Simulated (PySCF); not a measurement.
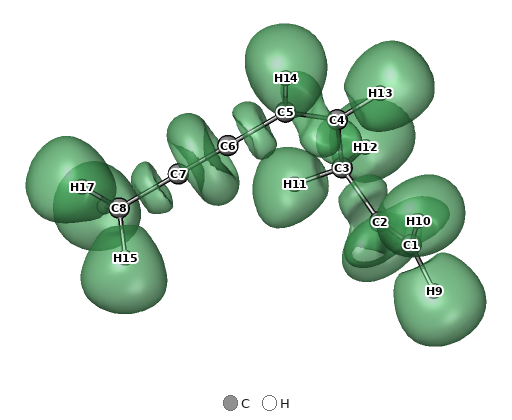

*C8H9 (SMILES C=[C]C/C=C\C#CC) (doublet). Isosurface of the ELF at 0.75 (green), seen at a tilt. Core shells and regions of very low density are left out.*

Geometry: GFN2-xTB.

Computed with PySCF 2.14.0, density-fitted response routines, UKS B3LYP, pcH-1 on C H, non-relativistic, mean-field spin-orbit, GIAO.

```yaml
atoms:
  - { symbol: C, position_ang: [-2.7010, 1.4593, -0.1312] }
  - { symbol: C, position_ang: [-2.1574, 0.5142, -0.8256] }
  - { symbol: C, position_ang: [-1.4194, -0.7444, -0.7636] }
  - { symbol: C, position_ang: [-1.1777, -1.0780, 0.6797] }
  - { symbol: C, position_ang: [-0.0088, -0.8957, 1.2997] }
  - { symbol: C, position_ang: [1.1610, -0.4389, 0.6622] }
  - { symbol: C, position_ang: [2.1695, -0.0407, 0.1383] }
  - { symbol: C, position_ang: [3.3776, 0.4367, -0.4953] }
  - { symbol: H, position_ang: [-3.1890, 2.2982, -0.6084] }
  - { symbol: H, position_ang: [-2.7182, 1.5043, 0.9598] }
  - { symbol: H, position_ang: [-0.4646, -0.6329, -1.2850] }
  - { symbol: H, position_ang: [-2.0003, -1.5328, -1.2522] }
  - { symbol: H, position_ang: [-2.0415, -1.4106, 1.2376] }
  - { symbol: H, position_ang: [0.0929, -1.1114, 2.3568] }
  - { symbol: H, position_ang: [3.2754, 1.4936, -0.7438] }
  - { symbol: H, position_ang: [3.5653, -0.1216, -1.4130] }
  - { symbol: H, position_ang: [4.2292, 0.3127, 0.1740] }
```

### What do the ELF domains correspond to?

The surface consists of five regions between bonded C–C atoms (shared pairs), nine regions around hydrogen nuclei and one region on C in which the atom's valence shell and bonds are merged.

Values along some short contacts:
C–C (1.20 Å): the ELF peaks at about 0.85 between the atoms: a multiple bond. C–H (1.08 Å): the ELF climbs to about 1 towards the hydrogen, as it does in any bond to H (an ordinary covalent bond to hydrogen).

Run time: the PySCF run behind this (17 atoms in its input) took 90 s (wall time) on one thread of Arm Neoverse V1, with a peak memory of 0.97 GiB. The host was shared, so the time is rough.
